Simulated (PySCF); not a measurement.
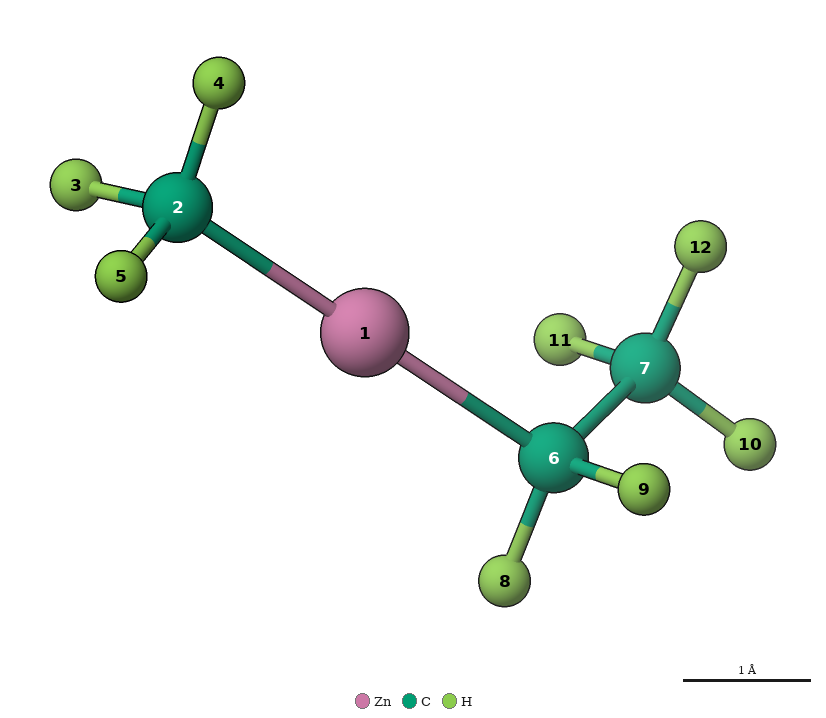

Numbered structure. The computed structure is the end point of a PBE0-D3(BJ)/def2-SVP optimisation. No frequency run is at hand to confirm it as a minimum.

Which atoms are bonded, and how long are the bonds?

| bond | length (Å) |
| --- | --- |
| Zn1–C2 | 1.949 |
| Zn1–C6 | 1.959 |
| C2–H3 | 1.103 |
| C2–H4 | 1.103 |
| C2–H5 | 1.102 |
| C6–C7 | 1.529 |
| C6–H8 | 1.105 |
| C6–H9 | 1.105 |
| C7–H10 | 1.104 |
| C7–H11 | 1.103 |
| C7–H12 | 1.102 |

Run time: the PBE0-D3(BJ)/def2-SVP geometry optimisation behind this (12 atoms in its input) needed 57 s of wall time on one thread of Intel Xeon Platinum 8259CL, with a peak memory of 0.46 GiB. The host was shared, so the time is rough.
